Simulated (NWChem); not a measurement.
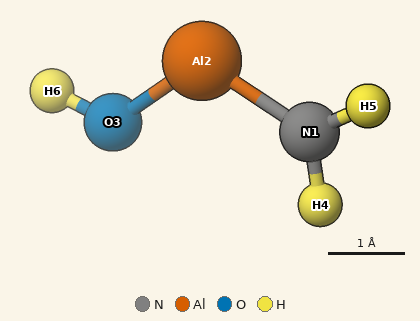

Fig. 1: The structure as given in the input (ball-and-stick view, seen at a tilt; atoms are numbered from 1 in the order of the input). Sticks mark near contacts. Bond lengths as drawn: Al–N 1.77 Å, Al–O 1.71 Å, H–N 1.01 Å and H–O 0.96 Å.

Run report: AlNH3O, GW calculation (part 1 of 4)

- system: AlNH3O, multiplicity 2
- method: G0W0 (M05)/LANL2DZ, UKS, core potentials lanl2dz ecp (NWChem 7.3.0)

The geometry comes from this level: PBE0-D4/def2-TZVP.

### What the program printed
```
Northwest Computational Chemistry Package (NWChem) 7.3.0
             --------------------------------------------------------

           Job information
           ---------------

    nwchem branch   = 7.3.0
    use scalapack   = T
    input           = alh3no.nw
    prefix          = alh3no.
    data base       = ./alh3no.db
    status          = startup
    nproc           =        1

           Memory information
           ------------------

    heap     =     72089598 doubles =      550.0 Mbytes
    stack    =     72089595 doubles =      550.0 Mbytes
    global   =    144179200 doubles =     1100.0 Mbytes (distinct from heap & stack)
    total    =    288358393 doubles =     2200.0 Mbytes
    verify   = yes
    hardfail = no

           Directory information
           ---------------------

  0 permanent = .
  0 scratch   = .

                                NWChem Input Module
                                -------------------

                                     AlH3NO gw
                                     ---------

 Scaling coordinates for geometry "geometry" by  1.889725989
 (inverse scale =  0.529177249)

                             Geometry "geometry" -> ""
                             -------------------------

 Output coordinates in angstroms (scale by  1.889725989 to convert to a.u.)

  No.       Tag          Charge          X              Y              Z
 ---- ---------------- ---------- -------------- -------------- --------------
    1 N                    7.0000    -0.92390000     0.24020000    -0.76080000
    2 Al                  13.0000     0.59520000     0.60130000     0.07070000
    3 O                    8.0000     1.19410000    -0.61850000     1.10120000
    4 H                    1.0000    -1.43430000    -0.62360000    -0.65720000
    5 H                    1.0000    -1.39470000     0.86160000    -1.39680000
    6 H                    1.0000     2.00570000    -0.52510000     1.59680000

      Atomic Mass
      -----------

      N                 14.003070
      Al                26.981540
      O                 15.994910
      H                  1.007825

 Effective nuclear repulsion energy (a.u.)      93.7312202235

            Nuclear Dipole moment (a.u.)
            ----------------------------
        X                 Y               Z
 ---------------- ---------------- ----------------
    18.8968819406     8.0562798345     7.4566697783

            XYZ format geometry
            -------------------
     6
 geometry
 N                    -0.92390000     0.24020000    -0.76080000
 Al                    0.59520000     0.60130000     0.07070000
 O                     1.19410000    -0.61850000     1.10120000
 H                    -1.43430000    -0.62360000    -0.65720000
 H                    -1.39470000     0.86160000    -1.39680000
 H                     2.00570000    -0.52510000     1.59680000

 ==============================================================================
                                internuclear distances
 ------------------------------------------------------------------------------
       center one      |      center two      | atomic units |  angstroms
 ------------------------------------------------------------------------------
    2 Al               |   1 N                |     3.34297  |     1.76903
    3 O                |   2 Al               |     3.22281  |     1.70544
    4 H                |   1 N                |     1.90609  |     1.00866
    5 H                |   1 N                |     1.90130  |     1.00612
    6 H                |   3 O                |     1.80569  |     0.95553
 ------------------------------------------------------------------------------
                         number of included internuclear distances:          5
 ==============================================================================

 ==============================================================================
                                 internuclear angles
 ------------------------------------------------------------------------------
        center 1       |       center 2       |       center 3       |  degrees
 ------------------------------------------------------------------------------
    2 Al               |   1 N                |   4 H                |   124.13
    2 Al               |   1 N                |   5 H                |   124.95
    4 H                |   1 N                |   5 H                |   110.92
    1 N                |   2 Al               |   3 O                |   116.08
    2 Al               |   3 O                |   6 H                |   122.80
 ------------------------------------------------------------------------------
                            number of included internuclear angles:          5
 ==============================================================================

                      Basis "ao basis" -> "" (spherical)
                      -----
  [basis functions not shown]

 Summary of "ao basis" -> "" (spherical)
 ------------------------------------------------------------------------------
       Tag                 Description            Shells   Functions and Types
 ---------------- ------------------------------  ------  ---------------------
 N                        lanl2dz ecp                5        9   3s2p
 Al                       lanl2dz ecp                4        8   2s2p
 O                        lanl2dz ecp                5        9   3s2p
 H                        lanl2dz ecp                2        2   2s

                 ECP       "ecp basis" -> "" (cartesian)
                -----
  [basis functions not shown]

 Summary of "ri basis" -> "" (spherical)
 ------------------------------------------------------------------------------
       Tag                 Description            Shells   Functions and Types
 ---------------- ------------------------------  ------  ---------------------
 N                    def2-universal-JKFIT          25       77   10s8p4d2f1g
 Al                   def2-universal-JKFIT          38      128   13s11p9d4f1g
 O                    def2-universal-JKFIT          25       77   10s8p4d2f1g
 H                    def2-universal-JKFIT           6       18   2s2p2d

                                 NWChem GW Module
                                 ----------------

                                     AlH3NO gw

                                 NWChem DFT Module
                                 -----------------

                                     AlH3NO gw

 Summary of "ao basis" -> "ao basis" (spherical)
 ------------------------------------------------------------------------------
       Tag                 Description            Shells   Functions and Types
 ---------------- ------------------------------  ------  ---------------------
 N                        lanl2dz ecp                5        9   3s2p
 Al                       lanl2dz ecp                4        8   2s2p
 O                        lanl2dz ecp                5        9   3s2p
 H                        lanl2dz ecp                2        2   2s

  Caching 1-el integrals

            General Information
            -------------------
          SCF calculation type: DFT
          Wavefunction type:  spin polarized.
          No. of atoms     :     6
          No. of electrons :    21
           Alpha electrons :    11
            Beta electrons :    10
          Charge           :     0
          Spin multiplicity:     2
          Use of symmetry is: off; symmetry adaption is: off
          Maximum number of iterations: 100
          This is a Direct SCF calculation.
          AO basis - number of functions:    32
                     number of shells:    20
          Convergence on energy requested:  1.00D-07
          Convergence on density requested:  1.00D-05
          Convergence on gradient requested:  5.00D-04

              XC Information
              --------------
                          M05 Method XC Functional
                     Hartree-Fock (Exact) Exchange  0.280
                   M05 metaGGA Exchange Functional  0.720
                         M05 Correlation Potential  1.000

             Grid Information
             ----------------
          Grid used for XC integration:  coarse
          Radial quadrature: Mura-Knowles
          Angular quadrature: Lebedev.
          Tag              B.-S. Rad. Rad. Pts. Rad. Cut. Ang. Pts.
          ---              ---------- --------- --------- ---------
          N                   0.65       35          10.0       302
          Al                  1.25       70           7.0       302
          O                   0.60       35          10.0       302
          H                   0.35       35          11.0       302
          Grid pruning is: on
          Number of quadrature shells:   245
          Spatial weights used:  Erf1

          Convergence Information
          -----------------------
          Convergence aids based upon iterative change in
          total energy or number of iterations.
          Levelshifting, if invoked, occurs when the
          HOMO/LUMO gap drops below (HL_TOL):  1.00D-02
          DIIS, if invoked, will attempt to extrapolate
          using up to (NFOCK): 10 stored Fock matrices.

                    Damping( 0%)  Levelshifting(0.5)       DIIS
                  --------------- ------------------- ---------------
          dE  on:    start            ASAP                start
          dE off:    2 iters        100 iters           100 iters

      Screening Tolerance Information
      -------------------------------
          Density screening/tol_rho:  1.00D-10
          AO Gaussian exp screening on grid/accAOfunc:  16
          CD Gaussian exp screening on grid/accCDfunc:  20
          XC Gaussian exp screening on grid/accXCfunc:  20
          Schwarz screening/accCoul:  1.00D-08

      Superposition of Atomic Density Guess
      -------------------------------------

 Sum of atomic energies:        -132.77606165

      Non-variational initial energy
      ------------------------------

 Total energy =    -133.024819
 1-e energy   =    -262.133040
 2-e energy   =      87.640704
 HOMO         =      -0.161744
 LUMO         =       0.044273

   Time after variat. SCF:      0.2

     ---------------------------------------------
      Total Density - Mulliken Population Analysis
     ---------------------------------------------

    Atom       Charge   Shell Charges
 -----------   ------   -------------------------------------------------------
    1 N    7     8.41   2.00  0.88  0.77  3.36  1.40
    2 Al   3     1.79   0.66  0.62  0.39  0.12
    3 O    8     9.20   2.00  0.96  0.87  3.84  1.53
    4 H    1     0.57   0.41  0.16
    5 H    1     0.56   0.41  0.16
    6 H    1     0.47   0.36  0.10

     --------------------------------------------
      Spin Density - Mulliken Population Analysis
     --------------------------------------------

    Atom       Charge   Shell Charges
 -----------   ------   -------------------------------------------------------
    1 N    7     0.07  -0.00  0.02 -0.01  0.05 -0.01
    2 Al   3     0.86   0.19  0.52  0.09  0.06
    3 O    8     0.05  -0.00  0.01 -0.01  0.06 -0.01
    4 H    1     0.02   0.01  0.01
    5 H    1     0.01   0.00  0.00
    6 H    1     0.01   0.00  0.01
   Time prior to 1st pass:      0.2

 Grid_pts file          = ./alh3no.gridpts.0
 Record size in doubles =  12289        No. of grid_pts per rec  =   3070
 Max. records in memory =     28        Max. recs in file   = *********

           Memory utilization after 1st SCF pass:
           Heap Space remaining (MW):       38.19            38187086
          Stack Space remaining (MW):       72.09            72089108

   convergence    iter        energy       DeltaE   RMS-Dens  Diis-err    time
 ---------------- ----- ----------------- --------- --------- ---------  ------
 d= 0,ls=0.0,diis     1   -133.6290394962 -1.75D+02  2.31D-02  1.86D-01     0.6
                                                     1.81D-02  1.79D-01
 d= 0,ls=0.0,diis     2   -133.5146904683  1.14D-01  1.19D-02  4.65D-01     0.9
                                                     1.19D-02  4.62D-01
 d= 0,ls=0.0,diis     3   -133.7204834802 -2.06D-01  2.31D-03  6.95D-03     1.2
                                                     1.95D-03  6.74D-03
 d= 0,ls=0.0,diis     4   -133.7220884157 -1.60D-03  1.16D-03  3.56D-03     1.5
                                                     9.57D-04  3.25D-03
 d= 0,ls=0.0,diis     5   -133.7237459594 -1.66D-03  2.93D-04  1.76D-05     1.8
                                                     2.04D-04  2.44D-05
  Resetting Diis
 d= 0,ls=0.0,diis     6   -133.7237699814 -2.40D-05  9.26D-05  1.32D-06     2.2
                                                     5.89D-05  6.49D-07
 d= 0,ls=0.0,diis     7   -133.7237720732 -2.09D-06  1.23D-05  8.69D-08     2.5
                                                     1.44D-05  8.71D-08
 d= 0,ls=0.0,diis     8   -133.7237722047 -1.32D-07  7.53D-06  2.07D-08     2.8
                                                     6.09D-06  1.85D-08
 d= 0,ls=0.0,diis     9   -133.7237722240 -1.93D-08  3.67D-06  2.29D-08     3.1
                                                     3.82D-06  2.43D-08

         Total DFT energy =     -133.723772224001
      One electron energy =     -265.429777635185
           Coulomb energy =      107.608066504087
    Exchange-Corr. energy =      -17.369578306058
 Nuclear repulsion energy =       41.467517213155

 Numeric. integr. density =       21.000008830044

     Total iterative time =      2.9s

                    DFT Final Alpha Molecular Orbital Analysis
                    ------------------------------------------

 Vector    1  Occ=1.000000D+00  E=-1.915345D+01
              MO Center=  1.2D+00, -6.2D-01,  1.1D+00, r^2= 1.5D-02
   Bfn.  Coefficient  Atom+Function         Bfn.  Coefficient  Atom+Function
  ----- ------------  ---------------      ----- ------------  ---------------
    18      0.998850  3 O  s

 Vector    2  Occ=1.000000D+00  E=-1.432130D+01
              MO Center= -9.2D-01,  2.4D-01, -7.6D-01, r^2= 2.0D-02
   Bfn.  Coefficient  Atom+Function         Bfn.  Coefficient  Atom+Function
  ----- ------------  ---------------      ----- ------------  ---------------
     1      0.998179  1 N  s

 Vector    3  Occ=1.000000D+00  E=-9.993228D-01
              MO Center=  1.3D+00, -5.2D-01,  1.1D+00, r^2= 5.1D-01
   Bfn.  Coefficient  Atom+Function         Bfn.  Coefficient  Atom+Function
  ----- ------------  ---------------      ----- ------------  ---------------
    19      0.484010  3 O  s                 20      0.467418  3 O  s
    18     -0.231157  3 O  s                 31      0.160424  6 H  s
    21      0.097107  3 O  px                22      0.088645  3 O  py
    10      0.062041  2 Al s                 25      0.029609  3 O  py
    13     -0.025063  2 Al py

 Vector    4  Occ=1.000000D+00  E=-8.403749D-01
              MO Center= -1.0D+00,  2.2D-01, -8.2D-01, r^2= 7.3D-01
   Bfn.  Coefficient  Atom+Function         Bfn.  Coefficient  Atom+Function
  ----- ------------  ---------------      ----- ------------  ---------------
     2      0.450109  1 N  s                  3      0.428328  1 N  s
     1     -0.219282  1 N  s                 29      0.153942  5 H  s
    27      0.151854  4 H  s                 10      0.066123  2 Al s
     4     -0.056983  1 N  px                12     -0.038831  2 Al px
     6     -0.032139  1 N  pz

 Vector    5  Occ=1.000000D+00  E=-5.125367D-01
              MO Center=  9.8D-01, -4.0D-01,  8.4D-01, r^2= 1.8D+00
   Bfn.  Coefficient  Atom+Function         Bfn.  Coefficient  Atom+Function
  ----- ------------  ---------------      ----- ------------  ---------------
    21      0.413717  3 O  px                23      0.344602  3 O  pz
    31      0.247545  6 H  s                 10     -0.195970  2 Al s
    20     -0.137547  3 O  s                 32      0.132446  6 H  s
    24      0.131541  3 O  px                22     -0.130673  3 O  py
     6     -0.118947  1 N  pz                 4     -0.114723  1 N  px

 Vector    6  Occ=1.000000D+00  E=-4.815471D-01
              MO Center= -9.9D-01,  1.5D-01, -7.6D-01, r^2= 1.4D+00
   Bfn.  Coefficient  Atom+Function         Bfn.  Coefficient  Atom+Function
  ----- ------------  ---------------      ----- ------------  ---------------
     5      0.492095  1 N  py                27     -0.251776  4 H  s
    29      0.215069  5 H  s                  6     -0.205646  1 N  pz
     8      0.161087  1 N  py                28     -0.128081  4 H  s
    30      0.114164  5 H  s                 21     -0.083521  3 O  px
    23     -0.078469  3 O  pz                10      0.074211  2 Al s

 Vector    7  Occ=1.000000D+00  E=-4.186541D-01
              MO Center= -4.7D-01,  2.6D-01, -4.6D-01, r^2= 2.0D+00
   Bfn.  Coefficient  Atom+Function         Bfn.  Coefficient  Atom+Function
  ----- ------------  ---------------      ----- ------------  ---------------
     4      0.462996  1 N  px                 6      0.274828  1 N  pz
    10      0.200814  2 Al s                  7      0.182922  1 N  px
    21      0.176495  3 O  px                 3      0.174263  1 N  s
    29     -0.150772  5 H  s                 20     -0.127861  3 O  s
    23      0.118441  3 O  pz                 9      0.113364  1 N  pz
```

Run time: the NWChem run behind this (6 atoms in its input) needed 4.8 s of wall time on one thread of Intel Xeon Platinum 8259CL (Skylake/Cascade Lake). Command: `nwchem alh3no.nw > alh3no.out`. The host was shared with other jobs, which can slow a run.
